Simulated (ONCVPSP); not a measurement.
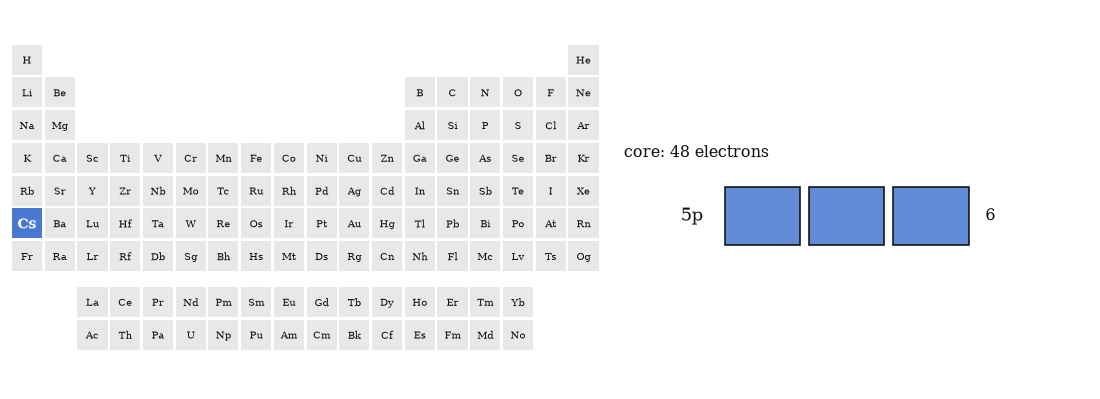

**Figure 1.** Left, the place of caesium in the periodic table; right, the valence shells of the reference configuration: a box for each of the 2l + 1 orbitals, shaded by the share of the shell that is filled, with the electron count at the right.

Run report: Cs, pseudopotential generation

Caesium (Cs, Z = 55), core [Kr] 4d10 5s2, reference valence 5p6 (an ion of charge +1), valence charge 7. Level asked for: ONCV potential, LDA (Perdew-Wang 92), scalar-relativistic, made with ONCVPSP 4.0.1.

**Input**
```
# ATOM AND REFERENCE CONFIGURATION
# atsym  z   nc   nv     iexc    psfile
  Cs 55.00   10    1  -001012      upf
#
#   n    l    f
    1    0    2.00
    2    0    2.00
    2    1    6.00
    3    0    2.00
    3    1    6.00
    3    2   10.00
    4    0    2.00
    4    1    6.00
    4    2   10.00
    5    0    2.00
    5    1    6.00
#
# PSEUDOPOTENTIAL AND OPTIMIZATION
# lmax
    2
#
#   l,   rc,      ep,       ncon, nbas, qcut
    0    2.70    0.25    5   10    2.90
    1    3.30    0.00    4    9    4.50
    2    3.45    0.28    5    9    2.40
#
# LOCAL POTENTIAL
# lloc, lpopt,  rc(5),   dvloc0
    4    5    2.35    6.00
#
# VANDERBILT-KLEINMAN-BYLANDER PROJECTORs
# l, nproj, debl
    0    1    0.50
    1    2    1.60
    2    1    2.90
#
# MODEL CORE CHARGE
# icmod, fcfact, rcfact
    1    0.25    0.00
#
# LOG DERIVATIVE ANALYSIS
# epsh1, epsh2, depsh
   -2.00    5.00    0.02
#
# OUTPUT GRID
# rlmax, drl
    6.00    0.01
#
# TEST CONFIGURATIONS
# ncnf
    4
# nvcnf
#   n    l    f
    2
    5    1    6.00
    6    0    1.00
#
    2
    5    1    6.00
    6    0    0.50
#
    2
    5    1    6.00
    6    1    1.00
#
    3
    5    1    6.00
    5    2    0.50
    6    0    0.50
#
```

Run as:
```bash
oncvpsp.x < Cs.dat > Cs.out
```

**The program's output (extracts)**
```
ONCVPSP  (Optimized Norm-Conservinng Vanderbilt PSeudopotential)
scalar-relativistic version 4.0.1

#   n    l    f        energy (Ha)
    1    0    2.00    -1.3144102E+03
    2    0    2.00    -2.0638152E+02
    2    1    6.00    -1.8525241E+02
    3    0    2.00    -4.3042573E+01
    3    1    6.00    -3.6242470E+01
    3    2   10.00    -2.6233593E+01
    4    0    2.00    -8.2700254E+00
    4    1    6.00    -6.0931066E+00
    4    2   10.00    -2.9241165E+00
    5    0    2.00    -1.1826369E+00
    5    1    6.00    -6.9195071E-01

Reference configufation results
  iterations    22
  all-electron total energy (Ha)   -7.78068665D+03

Begin loop to  construct optimized pseudo wave functions
and semi-local pseudopoentials for all angular momenta

   Wellstate for l =  0  n =  7
     eigenvalue =   0.2500
     asymptotic potential =   0.7500
     half-point radius =  7.4505

Calculating optimized projector #   1

 for l=   0

    Fraction of norm inside rc  0.099810
    Optimizing pswf for qcut=   2.89 a_B^-1,  ecut=   4.19 Ha

optimize: ERROR ps0norm > uunorm, code will stop
```

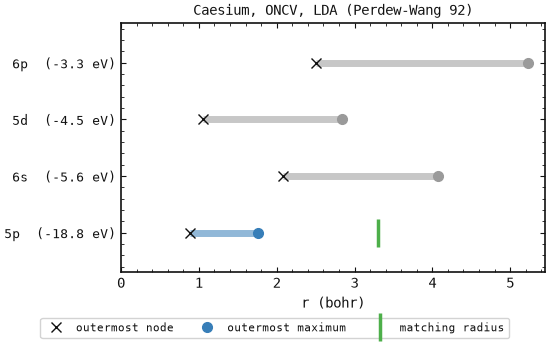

**Figure 2.** Outer shells of the all-electron reference atom: each bar runs from the outermost node (or the nucleus) to the outermost maximum of u(r); the tick is the radius chosen for the pseudo-wave. Shells without a tick have no pseudo-wave of their own. Levels, nodes and maxima are from ld1.x, scalar-relativistic.

- Radii against the shells: 5p: 3.30 bohr, outside the maximum.

**Outcome**

- outcome: ended with an error
- hardware: 1 CPU thread, shared host

**Diagnosis**

The generator stopped with the message “optimize: ERROR ps0norm > uunorm, code will stop”. In words: the continuity conditions at rc already need more norm inside rc than the all-electron wave has, so norm conservation cannot be met. It was at work on the s channel when it stopped.

Timing: the ONCVPSP run behind this lasted 0.3 s of wall time on one thread (processor not recorded).
